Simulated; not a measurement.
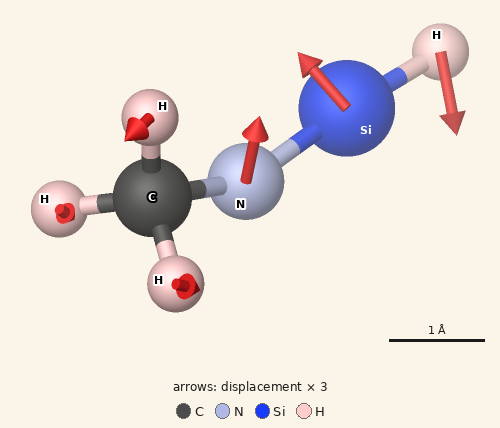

A relaxation of CH4NSi (charge +1). The starting structure is drawn; red arrows show the displacements, 3 times their true length. The two geometries are superimposed by the best rigid fit.

A ball-and-stick model, seen from a free direction.

All numbers below come from an electronic-structure code, RKS PBE0-D4/def2-TZVP.

Input file:
```yaml
crystal:
  periodic: [false, false, false]
  atoms:
    - {symbol: C, position_ang: [-0.810920, 0.688510, -0.251390]}
    - {symbol: N, position_ang: [0.034230, -0.367620, 0.237420]}
    - {symbol: Si, position_ang: [1.374290, -1.177460, 0.429940]}
    - {symbol: H, position_ang: [-1.498800, 0.274220, -0.987510]}
    - {symbol: H, position_ang: [-0.242750, 1.502250, -0.698690]}
    - {symbol: H, position_ang: [-1.385760, 1.070520, 0.592130]}
    - {symbol: H, position_ang: [2.529720, -1.990420, 0.678090]}
basis:
  gaussian: {orbitals: def2-TZVP}
total_charge: 1
hamiltonian: {xc: pbe0, dispersion: d4}
relax: {f_tol: 0.005, max_steps: 200}
```

Command:
```bash
dft run in.yaml --threads 2 --pin off --events-out ev --progress --plain --max-ram 4352MiB
```

Describe the change and its energy.

The atom that moves furthest after the best rigid fit is H7 (0.30 Å). By element the largest moves are H 0.30 Å, N 0.27 Å, Si 0.27 Å, C 0.02 Å. Some distances before and after: N2–Si3 1.578 → 1.524 Å, Si3–H7 1.434 → 1.473 Å, C1–N2 1.438 → 1.410 Å, C1–H6 1.090 → 1.097 Å. Bond angles that change, for instance: N2–Si3–H7 175.1° → 150.4°, C1–N2–Si3 156.6° → 164.5°, N2–C1–H4 108.8° → 111.0°. After 16 accepted moves (17 points after the start) the energy has fallen by 24.6 kJ/mol. Largest force component: 3.3 eV/Å at the start, 0.0011 eV/Å at the end. The line search rejected the trial step at point 13 of the run, counted from 0. The forces were under the threshold at step 15 (counted from 0), but the run went on from there. Cost: 45 s on 2 threads of Intel Xeon Platinum 8259CL @ 2.50GHz (shared host).
